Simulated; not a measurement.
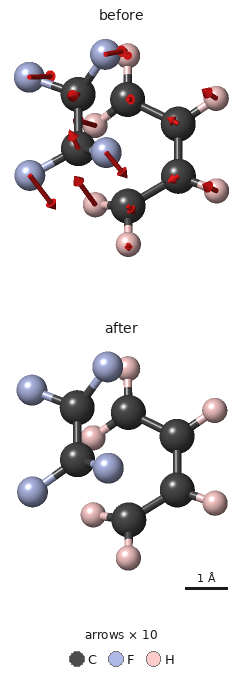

The structure of C6H6F4 (coarse preliminary run) before (top) and after (bottom) a saddle-point search, at one scale. The red arrows give the displacements, 10 times their true length.

The picture is a ball-and-stick view, seen at a tilt.

The reaction that was planned forms C1–C5, C4–C8 (atoms numbered from 1 in input order).

Computed with RKS PBE0-D4/def2-SVP.

The input:
```yaml
crystal:
  periodic: [false, false, false]
  atoms:
    - {symbol: C, position_ang: [0.401868, 1.008277, -1.186644]}
    - {symbol: C, position_ang: [-0.300049, -0.126915, -1.640895]}
    - {symbol: C, position_ang: [-1.245538, -0.737912, -0.838681]}
    - {symbol: C, position_ang: [-1.526009, -0.237835, 0.449312]}
    - {symbol: C, position_ang: [1.418586, 0.259905, 0.634369]}
    - {symbol: F, position_ang: [1.936285, 1.386632, 1.102228]}
    - {symbol: F, position_ang: [2.331668, -0.533447, 0.097236]}
    - {symbol: C, position_ang: [0.439101, -0.377102, 1.464841]}
    - {symbol: F, position_ang: [0.161700, 0.228514, 2.610552]}
    - {symbol: F, position_ang: [0.554033, -1.688670, 1.598759]}
    - {symbol: H, position_ang: [1.245088, 1.385129, -1.772686]}
    - {symbol: H, position_ang: [-0.112870, 1.768649, -0.591336]}
    - {symbol: H, position_ang: [0.039349, -0.638850, -2.546226]}
    - {symbol: H, position_ang: [-1.632918, -1.719464, -1.127446]}
    - {symbol: H, position_ang: [-1.545543, 0.842001, 0.625655]}
    - {symbol: H, position_ang: [-2.164749, -0.818812, 1.120862]}
basis:
  gaussian: {orbitals: def2-SVP}
hamiltonian: {xc: pbe0, dispersion: d4}
saddle:
  f_tol: 0.03
  max_steps: 150
  mode_guess:
    - [0.4588, -0.3377, 0.8218]
    - [0.0000, 0.0000, 0.0000]
    - [0.0000, 0.0000, 0.0000]
    - [0.8866, -0.0628, 0.4582]
    - [-0.4588, 0.3377, -0.8218]
    - [0.0000, 0.0000, 0.0000]
    - [0.0000, 0.0000, 0.0000]
    - [-0.8866, 0.0628, -0.4582]
    - [0.0000, 0.0000, 0.0000]
    - [0.0000, 0.0000, 0.0000]
    - [0.0000, 0.0000, 0.0000]
    - [0.0000, 0.0000, 0.0000]
    - [0.0000, 0.0000, 0.0000]
    - [0.0000, 0.0000, 0.0000]
    - [0.0000, 0.0000, 0.0000]
    - [0.0000, 0.0000, 0.0000]
```

Summarise the run.

Answer. The largest moves after the best rigid fit, 0.12 Å, are those of F6 and F9. By element the largest moves are F 0.12 Å, H 0.11 Å, C 0.06 Å. Near-neighbour distances that change, for instance: C1–C5 2.216 → 2.304 Å, C5–C8 1.433 → 1.375 Å, C1–C2 1.410 → 1.370 Å, C2–C3 1.382 → 1.418 Å. Bond angles that change, for instance: C5–C8–F9 116.2° → 119.9°. The search converged after 9 steps with a largest force component of 0.00075 eV/Å and a curvature of −15.48 eV/Å² along the mode that it followed. The run took about 80 s of wall time on a shared GPU.

Limits of the set-up: the start holds two separate molecules, 2.2 Å apart at their closest, whose relative position is a soft coordinate.

Hardware: one NVIDIA H100 GPU, with 3 threads (processor not recorded). The GPU was shared, and the program was a development build.
